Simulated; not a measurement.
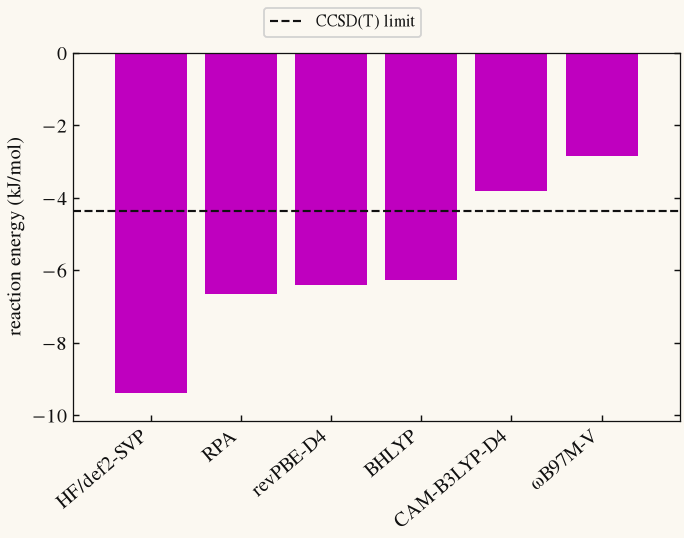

Electronic reaction energy of CH₈BNSi (B[SiH2]CN) + CH₄AlN ([CH2]1[NH][AlH]1) → CH₅AlBN ([BH2][Al]1[CH2][NH]1) + CH₇NSi (NC[SiH3]) (SMILES in brackets) at several levels (functionals in def2-TZVPP unless a basis is named), isolated molecules at PBE0-D4 triple-zeta geometries, minima by their frequencies, no zero-point or thermal terms. The line is frozen-core CCSD(T) at the basis limit (MP2 extrapolated from triple and quadruple zeta, plus CCSD(T) less MP2 in a smaller set). RPA holds a correlation term that converges slowly with the basis, so part of the distance to the limit is basis error. No dispersion term is added to BHLYP. The distance of HF/def2-SVP to the limit includes basis error.

What do zero-point energy and temperature add?

Answer. Zero-point change 2.3 kJ/mol; at 298.15 K and 1 bar the CCSD(T) limit plus thermal terms gives an enthalpy of reaction of −1.4 and a free energy of −4.1 kJ/mol (harmonic PBE0-D4 modes, ideal gas).

Give the values.

Answer.
| level | kJ/mol | less CCSD(T) limit |
| --- | --- | --- |
| HF/def2-SVP | −9.4 | −5.0 |
| RPA | −6.7 | −2.3 |
| revPBE-D4 | −6.4 | −2.0 |
| BHLYP | −6.3 | −1.9 |
| CAM-B3LYP-D4 | −3.8 | 0.6 |
| ωB97M-V | −2.9 | 1.5 |
| CCSD(T) limit | −4.4 | 0.0 |

Known limits of this run: one conformer of each flexible molecule.
